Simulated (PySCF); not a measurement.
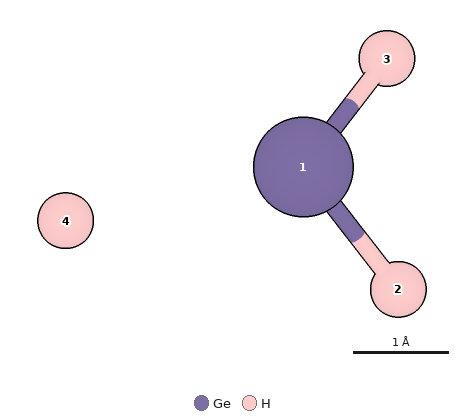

Figure 1. The input geometry (ball-and-stick view, seen at a tilt; atoms are numbered from 1 in the order of the input). Sticks mark near contacts. Bond lengths as drawn: Ge–H 1.75 Å.

**Single-point calculation of GeH₃ (charge −1)**

GeH₃, charge −1, computed with CCSD(T)/STO-3G, RHF (PySCF 2.14.0).

A bond length was changed on purpose from its optimised value. The run did not end well.

The input (calc.py)
```python
from pyscf import gto, scf, cc

molecule = gto.M(
    atom='mol.xyz',
    verbose=3,
    max_memory=1860,
    charge=-1,
    basis='sto-3g',
)

mf = scf.RHF(molecule)
mf.conv_tol = 1e-10
mf.kernel()
if not mf.converged:
    mf = mf.newton().run(mf.mo_coeff, mf.mo_occ)

mycc = cc.CCSD(mf, frozen=9)
mycc.kernel()
e_t = mycc.ccsd_t()
energy = mycc.e_tot + e_t
print(f'total energy: {energy:.8f} hartree')
```

File mol.xyz
```
4
GeH3
Ge     0.867819     1.481343     1.991841
H      2.297289     1.444083     0.979401
H      0.197879     2.725013     0.952111
H     -0.736970    -1.223820    -0.251850
```

Command:
```bash
OMP_NUM_THREADS=1 python calc.py
```

The program's output
```
converged SCF energy = -2052.9875269303
CCSD not converged
E(CCSD) = -2053.016759201019  E_corr = -0.0292322707145847
CCSD(T) correction = -0.000203173940931618
total energy: -2053.01696237 hartree
```

What the run reported

- outcome: not converged
- total energy: −2053.016962 hartree
- SCF energy: −2052.987527 hartree
- correlation energy: −0.029435 hartree
- (T) correction: −0.000203 hartree
- basis functions: 21
- T1 diagnostic: 0.127
- HOMO of the SCF reference: 4.98 eV
- LUMO of the SCF reference: 9.63 eV
- hardware: 1 thread of Arm Neoverse V2, 24 GiB of memory available, shared host
- wall time: 0.76 s
- peak memory: 0.1 GiB

Diagnosis

The run did not converge. Its last values are not results. The record of the run, not the program, notes: dipole of an ion depends on the origin; large T1 diagnostic.
